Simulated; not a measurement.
```xyz
20
Lattice="3.9634 0.0000 0.0000 0.0000 3.9634 0.0000 0.0000 0.0000 28.4720" Properties=species:S:1:pos:R:3 pbc="T T T"
Zn    1.9817    1.9817    2.6277
Zn    0.0000    0.0000   16.8637
Zn    0.0000    0.0000    0.0000
Zn    1.9817    1.9817   14.2360
Zn    0.0000    0.0000   11.6083
Zn    1.9817    1.9817   25.8443
Cd    1.9817    1.9817    8.7067
Cd    0.0000    0.0000   22.9427
Cd    0.0000    0.0000    5.5293
Cd    1.9817    1.9817   19.7653
S     1.9817    0.0000    7.1180
S     0.0000    1.9817   21.3540
S     0.0000    1.9817    3.9328
S     1.9817    0.0000   18.1688
S     1.9817    0.0000    1.3134
S     0.0000    1.9817   15.5494
S     1.9817    0.0000   12.9226
S     0.0000    1.9817   27.1586
S     0.0000    1.9817   10.3032
S     1.9817    0.0000   24.5391
```

Space group I-4m2; a structure generated by program, which may or may not match a known phase.

The calculation used DFT PBE, scalar-relativistic, plane waves, PAW.

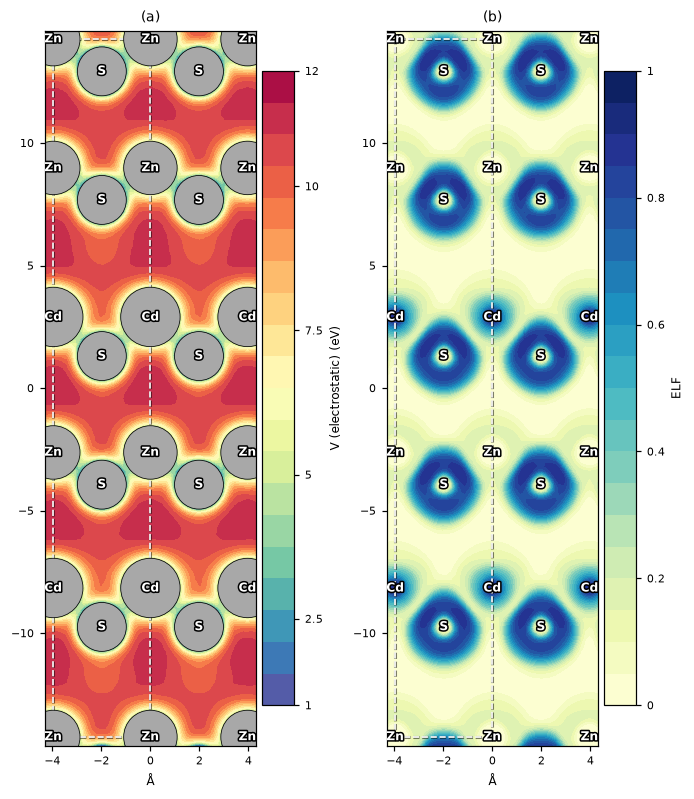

Zn3Cd2S5. (a) electrostatic potential energy of an electron; (b) electron localisation function on the (100) plane of the conventional cell. Grey discs cover the atomic cores in the potential map.

In a PAW calculation such maps are meaningful between the atoms, not at the nuclei.

### Interpret the plot.

- Atoms in the plane: Zn, Cd and S.
- Zn–S (2.37 Å): the ELF peaks at about 0.90 in the valence shell of S, 0.8 Å from its nucleus, and is about 0.55 at the midpoint.
- Cd–S (2.54 Å): the ELF peaks at about 0.90 in the valence shell of S, 0.8 Å from its nucleus, and is about 0.30 at the midpoint.
- The features right at Cd lie inside the PAW spheres, where the map follows smoothed inner orbitals and isn't to be read closely.
- Outside the cores the potential energy rises away from the atoms and is highest about 2.3 Å from the nearest atoms; its zero is arbitrary.

### Does the calculation make it a metal, or give it a gap?

It is gapped, with a Kohn–Sham gap of 1.4 eV on the k-point mesh (the band edges may lie off the mesh, which would make the gap smaller).

Cost: the PBE cell relaxation behind this (10 atoms in its input) took 4.6 min of wall time on 4 threads of Intel Xeon at 2.5 GHz (Skylake/Cascade Lake), with a peak memory of 1.4 GiB. Launch command: `dft run input.yaml --threads 4 --pin off --max-ram 8192MiB --backend cpu --events-out ev --progress --plain --runs-dir out`. The host was shared, so the time is rough. The program was a development build.
